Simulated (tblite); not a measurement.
Run report: C7H16N2Si, geometry relaxation (part 3 of 4)

Continued. System: C7H16N2Si. Method: GFN2-xTB geometry optimisation, gas phase (tblite 0.8.0). 

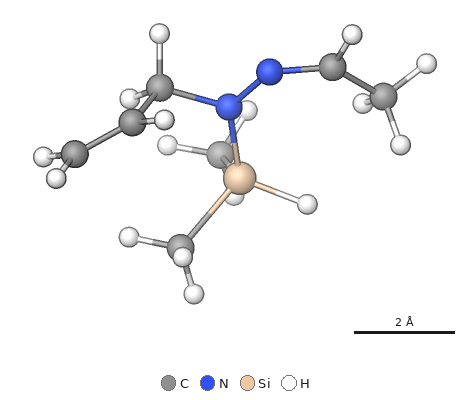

*The geometry at step 163 of the log (ball-and-stick view, seen at a tilt).*

## Trajectory as extended XYZ, continued
```
26
Properties=species:S:1:pos:R:3:forces:R:3 step=122 energy=-834.32966
C     3.3679   -0.4009    0.8566    0.0000   0.0090   0.0050
C     2.1935   -0.9481    0.6071   -0.0040  -0.0010  -0.0040
C     1.4044   -0.7001   -0.6416   -0.0130   0.0250  -0.0080
N    -0.0346   -0.5955   -0.4119   -0.0320   0.0000   0.0120
N    -0.5765   -1.8281   -0.4741   -0.0160   0.0260   0.0020
C    -1.7936   -2.1602   -0.5322    0.0130   0.0000   0.0290
C    -3.0642   -1.3638   -0.5573    0.0070  -0.0140  -0.0220
Si   -0.6251    0.9572    0.1593   -0.0050  -0.0020   0.0080
C     0.3363    1.5247    1.7001    0.0120   0.0090   0.0160
C    -0.4071    2.2414   -1.2317   -0.0040  -0.0150   0.0080
H     3.8286    0.2817    0.1602    0.0140   0.0060  -0.0010
H     3.9254   -0.6083    1.7536   -0.0110  -0.0210   0.0150
H     1.7305   -1.6320    1.3040    0.0080  -0.0160   0.0010
H     1.5534   -1.5445   -1.3237    0.0110   0.0020   0.0070
H     1.7523    0.2088   -1.1346    0.0140   0.0140  -0.0190
H    -1.9176   -3.2359   -0.5922   -0.0100  -0.0140  -0.0020
H    -3.8541   -1.9675   -0.9977   -0.0160  -0.0030  -0.0040
H    -2.9364   -0.4586   -1.1472    0.0010   0.0240  -0.0070
H    -3.3752   -1.0783    0.4476    0.0220  -0.0120   0.0000
H    -2.0294    0.8468    0.5449   -0.0120   0.0000   0.0110
H     0.0165    2.5168    2.0027   -0.0060   0.0230  -0.0030
H     0.1692    0.8607    2.5429   -0.0020  -0.0260  -0.0020
H     1.4072    1.5628    1.5300    0.0150   0.0090  -0.0310
H    -0.8287    1.8961   -2.1706    0.0020  -0.0080  -0.0250
H     0.6390    2.4747   -1.4058    0.0110  -0.0010  -0.0090
H    -0.9028    3.1727   -0.9752    0.0000  -0.0160   0.0210
26
Properties=species:S:1:pos:R:3:forces:R:3 step=131 energy=-834.33238
C     3.3405   -0.3730    0.8943   -0.0050  -0.0110  -0.0020
C     2.1942   -0.9654    0.6169    0.0140  -0.0030  -0.0020
C     1.4030   -0.7071   -0.6281    0.0000   0.0060   0.0000
N    -0.0368   -0.6033   -0.3975   -0.0100  -0.0090   0.0100
N    -0.5858   -1.8276   -0.5071    0.0000   0.0070  -0.0110
C    -1.8031   -2.1561   -0.5747    0.0100  -0.0120   0.0010
C    -3.0741   -1.3607   -0.5528    0.0130  -0.0010   0.0040
Si   -0.6275    0.9507    0.1679    0.0100  -0.0030   0.0020
C     0.3689    1.5381    1.6785    0.0120  -0.0020   0.0010
C    -0.4139    2.2219   -1.2358   -0.0050  -0.0130   0.0080
H     3.7755    0.3515    0.2233    0.0010   0.0030   0.0260
H     3.8996   -0.5868    1.7891    0.0000  -0.0160   0.0000
H     1.7651   -1.6996    1.2845   -0.0120   0.0160  -0.0030
H     1.5504   -1.5487   -1.3137    0.0060   0.0060  -0.0080
H     1.7548    0.2043   -1.1145   -0.0010   0.0040  -0.0140
H    -1.9279   -3.2282   -0.6789   -0.0080  -0.0200   0.0000
H    -3.8793   -1.9521   -0.9825    0.0080   0.0000  -0.0050
H    -2.9639   -0.4391   -1.1213    0.0040   0.0040  -0.0020
H    -3.3482   -1.1036    0.4698   -0.0220   0.0160   0.0100
H    -2.0248    0.8368    0.5799    0.0070   0.0110   0.0040
H     0.0417    2.5252    1.9909   -0.0150  -0.0060   0.0060
H     0.2472    0.8678    2.5245    0.0010   0.0060  -0.0040
H     1.4313    1.5985    1.4663    0.0110   0.0080  -0.0100
H    -0.8591    1.8865   -2.1678   -0.0110  -0.0090  -0.0010
H     0.6347    2.4299   -1.4307   -0.0130   0.0100   0.0000
H    -0.8836    3.1627   -0.9670    0.0030   0.0080  -0.0090
26
Properties=species:S:1:pos:R:3:forces:R:3 step=139 energy=-834.33492
C     3.3245   -0.3801    0.9188   -0.0160   0.0050   0.0120
C     2.1893   -0.9762    0.6067    0.0220  -0.0160   0.0050
C     1.3997   -0.7003   -0.6349    0.0000   0.0020   0.0090
N    -0.0393   -0.6022   -0.3950   -0.0100   0.0080  -0.0090
N    -0.5861   -1.8267   -0.5082    0.0040  -0.0040   0.0160
C    -1.8028   -2.1583   -0.5713    0.0140  -0.0060  -0.0230
C    -3.0754   -1.3651   -0.5547    0.0120   0.0020  -0.0060
Si   -0.6240    0.9509    0.1768   -0.0050   0.0050   0.0020
C     0.3975    1.5547    1.6647   -0.0080  -0.0010   0.0020
C    -0.4258    2.2151   -1.2355   -0.0030  -0.0040   0.0150
H     3.7591    0.3824    0.2916    0.0030  -0.0220  -0.0140
H     3.8724   -0.6281    1.8116    0.0080   0.0090   0.0120
H     1.7665   -1.7352    1.2503   -0.0150  -0.0080  -0.0180
H     1.5447   -1.5351   -1.3296    0.0130   0.0150  -0.0040
H     1.7462    0.2169   -1.1147    0.0140  -0.0050   0.0110
H    -1.9244   -3.2308   -0.6803   -0.0120  -0.0040   0.0080
H    -3.8714   -1.9549   -1.0029   -0.0090  -0.0040   0.0030
H    -2.9617   -0.4385   -1.1144    0.0180   0.0130   0.0050
H    -3.3667   -1.1174    0.4654   -0.0080   0.0100   0.0130
H    -2.0151    0.8384    0.6089   -0.0010  -0.0060   0.0060
H     0.0418    2.5267    1.9934    0.0100   0.0090  -0.0030
H     0.3217    0.8789    2.5114    0.0080  -0.0170  -0.0160
H     1.4510    1.6536    1.4222   -0.0180   0.0100   0.0040
H    -0.8730    1.8722   -2.1640   -0.0020   0.0020   0.0070
H     0.6225    2.4228   -1.4311   -0.0020   0.0100  -0.0290
H    -0.8925    3.1589   -0.9719   -0.0160  -0.0020  -0.0070
26
Properties=species:S:1:pos:R:3:forces:R:3 step=147 energy=-834.33793
C     3.3034   -0.4150    0.9497   -0.0220  -0.0110  -0.0170
C     2.1689   -0.9916    0.5986    0.0330  -0.0240   0.0200
C     1.3993   -0.6786   -0.6471    0.0020   0.0020   0.0080
N    -0.0421   -0.5858   -0.4158   -0.0150  -0.0030  -0.0070
N    -0.5776   -1.8203   -0.4818    0.0100  -0.0390   0.0060
C    -1.7916   -2.1636   -0.5405    0.0120   0.0110   0.0120
C    -3.0675   -1.3761   -0.5625   -0.0130  -0.0030   0.0040
Si   -0.6264    0.9603    0.1753    0.0000   0.0130   0.0010
C     0.4253    1.5695    1.6395    0.0080   0.0060   0.0040
C    -0.4440    2.2309   -1.2337   -0.0380  -0.0220   0.0050
H     3.7637    0.3531    0.3464   -0.0290  -0.0280   0.0040
H     3.8320   -0.6866    1.8483   -0.0210  -0.0030  -0.0100
H     1.7192   -1.7643    1.2084    0.0290   0.0250   0.0010
H     1.5563   -1.4922   -1.3640   -0.0080   0.0050  -0.0050
H     1.7473    0.2521   -1.0979    0.0190  -0.0020   0.0220
H    -1.9125   -3.2412   -0.6021    0.0250   0.0380  -0.0020
H    -3.8421   -1.9647   -1.0495    0.0030   0.0060  -0.0120
H    -2.9355   -0.4406   -1.1025    0.0020   0.0110   0.0030
H    -3.4065   -1.1485    0.4486    0.0250   0.0160  -0.0030
H    -2.0077    0.8214    0.6341    0.0200   0.0110  -0.0050
H     0.0536    2.5215    2.0073   -0.0190  -0.0140   0.0060
H     0.4138    0.8680    2.4684    0.0020   0.0070  -0.0080
H     1.4621    1.7167    1.3536    0.0020  -0.0080   0.0080
H    -0.8835    1.8766   -2.1607   -0.0170   0.0020  -0.0310
H     0.6005    2.4550   -1.4309   -0.0060   0.0110  -0.0080
H    -0.9295    3.1669   -0.9759   -0.0020  -0.0080   0.0060
26
Properties=species:S:1:pos:R:3:forces:R:3 step=155 energy=-834.34281
C     3.2570   -0.4606    1.0067   -0.0300  -0.0110  -0.0150
C     2.1582   -1.0562    0.5823    0.0200  -0.0130   0.0210
C     1.4124   -0.6784   -0.6599    0.0160   0.0110   0.0180
N    -0.0289   -0.5785   -0.4266    0.0190   0.0010  -0.0100
N    -0.5605   -1.8170   -0.4663   -0.0070  -0.0090  -0.0040
C    -1.7749   -2.1580   -0.5268   -0.0020   0.0270   0.0100
C    -3.0481   -1.3656   -0.5694   -0.0060   0.0010   0.0110
Si   -0.6057    0.9646    0.1785   -0.0120   0.0010  -0.0300
C     0.4738    1.6097    1.6076    0.0220  -0.0090   0.0240
C    -0.4987    2.2254   -1.2474   -0.0430   0.0150  -0.0030
H     3.7101    0.3516    0.4574   -0.0190  -0.0370   0.0360
H     3.7556   -0.7583    1.9140    0.0140  -0.0050  -0.0310
H     1.7109   -1.8730    1.1345    0.0290   0.0370  -0.0190
H     1.5647   -1.4511   -1.4234   -0.0010   0.0240   0.0490
H     1.7767    0.2737   -1.0497   -0.0110  -0.0160  -0.0040
H    -1.8962   -3.2363   -0.5642   -0.0070   0.0300  -0.0090
H    -3.8088   -1.9394   -1.0977    0.0300   0.0260   0.0320
H    -2.9008   -0.4139   -1.0773    0.0150  -0.0220   0.0050
H    -3.4125   -1.1658    0.4398    0.0060  -0.0010  -0.0430
H    -1.9644    0.8112    0.6955   -0.0090  -0.0120  -0.0080
H     0.0437    2.5120    2.0344    0.0140  -0.0100  -0.0390
H     0.5632    0.8840    2.4110    0.0050  -0.0090  -0.0280
H     1.4795    1.8509    1.2752   -0.0290  -0.0020   0.0240
H    -0.9517    1.8620   -2.1651   -0.0150  -0.0290   0.0120
H     0.5317    2.4849   -1.4748   -0.0060  -0.0010   0.0050
H    -1.0076    3.1447   -0.9750    0.0060   0.0130  -0.0030
26
Properties=species:S:1:pos:R:3:forces:R:3 step=163 energy=-834.34768
C     3.2158   -0.4841    1.0797    0.0030   0.0080   0.0120
C     2.1582   -1.1035    0.5930    0.0220  -0.0250   0.0040
C     1.4306   -0.6814   -0.6449    0.0230  -0.0030   0.0100
N    -0.0110   -0.5868   -0.4256    0.0160   0.0220  -0.0040
N    -0.5456   -1.8204   -0.4975   -0.0360   0.0020   0.0050
C    -1.7647   -2.1451   -0.5517   -0.0220   0.0070  -0.0170
C    -3.0222   -1.3285   -0.5588   -0.0160  -0.0020   0.0080
Si   -0.5936    0.9562    0.1713   -0.0050   0.0170   0.0230
C     0.5195    1.6295    1.5588    0.0030   0.0120   0.0050
C    -0.5698    2.2057   -1.2672   -0.0380  -0.0060   0.0170
H     3.6252    0.3886    0.5971    0.0480  -0.0030  -0.0070
H     3.7201   -0.8138    1.9719   -0.0060  -0.0100   0.0040
H     1.7392   -1.9726    1.0820    0.0110   0.0050  -0.0200
H     1.5932   -1.4293   -1.4299    0.0020   0.0160   0.0270
H     1.7973    0.2835   -0.9971    0.0230  -0.0080  -0.0050
H    -1.9032   -3.2188   -0.6204   -0.0070   0.0050  -0.0020
H    -3.8014   -1.8654   -1.0965    0.0200  -0.0170   0.0080
H    -2.8572   -0.3658   -1.0384   -0.0020  -0.0060  -0.0060
H    -3.3738   -1.1532    0.4588    0.0030   0.0110  -0.0250
H    -1.9207    0.7839    0.7574   -0.0340  -0.0040  -0.0020
H     0.0507    2.4872    2.0320   -0.0070  -0.0020   0.0090
H     0.6972    0.8843    2.3268    0.0000  -0.0040   0.0240
H     1.4872    1.9558    1.1942    0.0250  -0.0120  -0.0310
H    -1.0681    1.8231   -2.1524   -0.0270   0.0030  -0.0150
H     0.4447    2.4685   -1.5531    0.0070  -0.0060  -0.0020
H    -1.0685    3.1251   -0.9763   -0.0060   0.0000  -0.0190
26
Properties=species:S:1:pos:R:3:forces:R:3 step=172 energy=-834.35388
C     3.2283   -0.5315    1.1277    0.0020  -0.0200  -0.0130
C     2.1744   -1.1320    0.6082    0.0270   0.0050   0.0230
C     1.4521   -0.6600   -0.6154    0.0210  -0.0130   0.0120
N     0.0059   -0.5727   -0.4149    0.0050   0.0260   0.0230
N    -0.5322   -1.8039   -0.5008    0.0020  -0.0050   0.0300
C    -1.7538   -2.1204   -0.5563    0.0080   0.0140  -0.0080
C    -3.0029   -1.2928   -0.5721   -0.0100   0.0170  -0.0110
Si   -0.6048    0.9640    0.1763   -0.0010   0.0310  -0.0010
C     0.5448    1.6363    1.5358   -0.0180   0.0000   0.0020
C    -0.6585    2.1811   -1.2923   -0.0420  -0.0110   0.0240
H     3.6435    0.3610    0.6877    0.0060   0.0070  -0.0110
H     3.7345   -0.9003    2.0037   -0.0260  -0.0290   0.0050
H     1.7603   -2.0290    1.0482    0.0040   0.0210   0.0130
H     1.6313   -1.3792   -1.4219   -0.0350  -0.0080  -0.0230
H     1.8258    0.3153   -0.9294   -0.0030   0.0050   0.0010
H    -1.9033   -3.1919   -0.6231    0.0130  -0.0220  -0.0180
H    -3.7865   -1.8297   -1.1011   -0.0060  -0.0290  -0.0210
H    -2.8242   -0.3412   -1.0671   -0.0190   0.0210  -0.0160
H    -3.3566   -1.0945    0.4390    0.0090   0.0000   0.0170
H    -1.9193    0.7964    0.7973    0.0120  -0.0290  -0.0030
H     0.0645    2.4532    2.0659    0.0240   0.0340  -0.0320
H     0.7813    0.8715    2.2697    0.0120   0.0000  -0.0220
H     1.4834    2.0089    1.1375   -0.0230  -0.0010   0.0120
H    -1.1934    1.7715   -2.1444    0.0150  -0.0360  -0.0060
H     0.3430    2.4375   -1.6275   -0.0230   0.0190  -0.0130
H    -1.1587    3.1049   -1.0174    0.0440   0.0030   0.0370
26
Properties=species:S:1:pos:R:3:forces:R:3 step=180 energy=-834.35883
C     3.2335   -0.5672    1.1696   -0.0290  -0.0150  -0.0120
C     2.1856   -1.1511    0.6192   -0.0190   0.0080   0.0170
C     1.4751   -0.6542   -0.6024   -0.0030   0.0010   0.0070
N     0.0283   -0.5567   -0.4084   -0.0170  -0.0120   0.0260
N    -0.5201   -1.7822   -0.5018    0.0030  -0.0130  -0.0070
C    -1.7422   -2.0932   -0.5677   -0.0040  -0.0150  -0.0220
C    -3.0014   -1.2770   -0.5838    0.0050  -0.0050   0.0000
Si   -0.6022    0.9718    0.1752    0.0000   0.0350  -0.0010
C     0.5702    1.6518    1.5074    0.0140   0.0100   0.0110
C    -0.7208    2.1771   -1.2978    0.0070   0.0000  -0.0070
H     3.6625    0.3350    0.7614    0.0000  -0.0430   0.0030
H     3.7112   -0.9652    2.0495    0.0060   0.0110  -0.0180
H     1.7592   -2.0510    1.0422    0.0090   0.0140  -0.0100
H     1.6447   -1.3614   -1.4222    0.0080   0.0040   0.0060
H     1.8558    0.3241   -0.8977    0.0110  -0.0020  -0.0050
H    -1.8893   -3.1653   -0.6419    0.0060  -0.0110  -0.0090
H    -3.7756   -1.8297   -1.1123    0.0020   0.0080   0.0030
H    -2.8455   -0.3198   -1.0766    0.0150  -0.0070  -0.0150
H    -3.3536   -1.0865    0.4300   -0.0080  -0.0130  -0.0080
H    -1.8983    0.7590    0.8192    0.0100   0.0030   0.0170
H     0.0994    2.4546    2.0661    0.0080   0.0140  -0.0270
H     0.8431    0.8745    2.2150    0.0030   0.0300   0.0060
H     1.4899    2.0434    1.0847   -0.0070   0.0120   0.0030
H    -1.2854    1.7508   -2.1231   -0.0100   0.0170   0.0220
H     0.2623    2.4373   -1.6831   -0.0090  -0.0090   0.0160
H    -1.2074    3.1035   -1.0075   -0.0010  -0.0200   0.0040
26
Properties=species:S:1:pos:R:3:forces:R:3 step=188 energy=-834.36588
C     3.2096   -0.6354    1.2441    0.0050  -0.0220  -0.0060
C     2.1936   -1.2049    0.6245    0.0110  -0.0160  -0.0030
C     1.4861   -0.6431   -0.5692    0.0150  -0.0030  -0.0190
N     0.0420   -0.5509   -0.3575    0.0030  -0.0140  -0.0370
N    -0.5072   -1.7691   -0.5099    0.0180  -0.0590   0.0250
C    -1.7274   -2.0786   -0.6048   -0.0270   0.0010  -0.0330
C    -2.9815   -1.2554   -0.6161   -0.0350   0.0050   0.0120
Si   -0.5944    0.9786    0.2097   -0.0650   0.0160  -0.0070
C     0.6316    1.7311    1.4528    0.0060   0.0140   0.0270
C    -0.8174    2.1361   -1.2915    0.0020   0.0300  -0.0170
H     3.6270    0.3034    0.9223   -0.0050   0.0510  -0.0580
H     3.6824   -1.0843    2.1004   -0.0020  -0.0380   0.0260
H     1.7935   -2.1487    0.9673   -0.0290  -0.0050   0.0130
H     1.6407   -1.3113   -1.4235    0.0490  -0.0180   0.0040
H     1.8700    0.3445   -0.8263    0.0180  -0.0030   0.0400
H    -1.8789   -3.1479   -0.7194    0.0410   0.0380  -0.0030
H    -3.7566   -1.7992   -1.1514   -0.0140   0.0020  -0.0130
H    -2.8207   -0.2950   -1.1038    0.0250  -0.0220   0.0470
H    -3.3385   -1.0742    0.3980    0.0070   0.0110  -0.0240
H    -1.8420    0.7216    0.9337    0.0140   0.0310  -0.0090
H     0.1535    2.5027    2.0498   -0.0020  -0.0220  -0.0310
H     1.0052    0.9703    2.1330   -0.0090   0.0610  -0.0100
H     1.4894    2.1882    0.9692   -0.0110  -0.0180  -0.0180
H    -1.4330    1.6911   -2.0698    0.0090  -0.0190   0.0440
H     0.1408    2.3824   -1.7461   -0.0390  -0.0040   0.0320
H    -1.2887    3.0705   -1.0022    0.0160   0.0040   0.0190
26
Properties=species:S:1:pos:R:3:forces:R:3 step=196 energy=-834.37958
C     3.1600   -0.7679    1.3660    0.0260   0.0520   0.0090
C     2.1868   -1.2951    0.6483   -0.0180  -0.0120   0.0400
C     1.5404   -0.6484   -0.5361   -0.0360  -0.0140   0.0110
N     0.0906   -0.5467   -0.3528   -0.0070   0.0120  -0.0430
N    -0.4680   -1.7570   -0.5425    0.0110   0.0090  -0.0600
C    -1.6900   -2.0534   -0.6608    0.0240  -0.0030   0.0060
C    -2.9396   -1.2252   -0.6406   -0.0130   0.0120   0.0020
Si   -0.5729    0.9706    0.2243    0.0120  -0.0370   0.0080
C     0.7198    1.8411    1.3146    0.0250   0.0050  -0.0020
C    -0.9939    2.1115   -1.2470   -0.0010   0.0180   0.0590
H     3.5909    0.1898    1.1143   -0.0010  -0.0430   0.0220
H     3.5724   -1.2617    2.2321   -0.0090   0.0040  -0.0840
H     1.7559   -2.2531    0.9014   -0.0030  -0.0260   0.0460
H     1.7226   -1.2659   -1.4227   -0.0170   0.0050  -0.0050
H     1.9403    0.3489   -0.7128    0.0420   0.0000   0.0190
H    -1.8452   -3.1145   -0.8203    0.0250  -0.0290   0.0160
H    -3.7151   -1.7221   -1.2197    0.0190  -0.0160  -0.0170
H    -2.7563   -0.2407   -1.0607   -0.0190   0.0460   0.0040
H    -3.3096   -1.1027    0.3763    0.0050   0.0040   0.0180
H    -1.7323    0.6567    1.0663    0.0120   0.0340   0.0000
H     0.2406    2.5850    1.9431   -0.0090   0.0090  -0.0140
H     1.2296    1.1397    1.9691   -0.0320   0.0330  -0.0340
H     1.4761    2.3593    0.7294   -0.0470  -0.0470   0.0150
H    -1.6984    1.6680   -1.9427   -0.0330  -0.0430  -0.0050
H    -0.1020    2.3608   -1.8133    0.0660   0.0070  -0.0370
H    -1.4236    3.0455   -0.9000   -0.0240   0.0240   0.0240
```

Cost: the GFN2-xTB geometry optimisation behind this (26 atoms in its input) took 2.3 s of wall time on one thread of Arm Neoverse V2, with a peak memory of 0.19 GiB. The host was shared, so the time is rough.
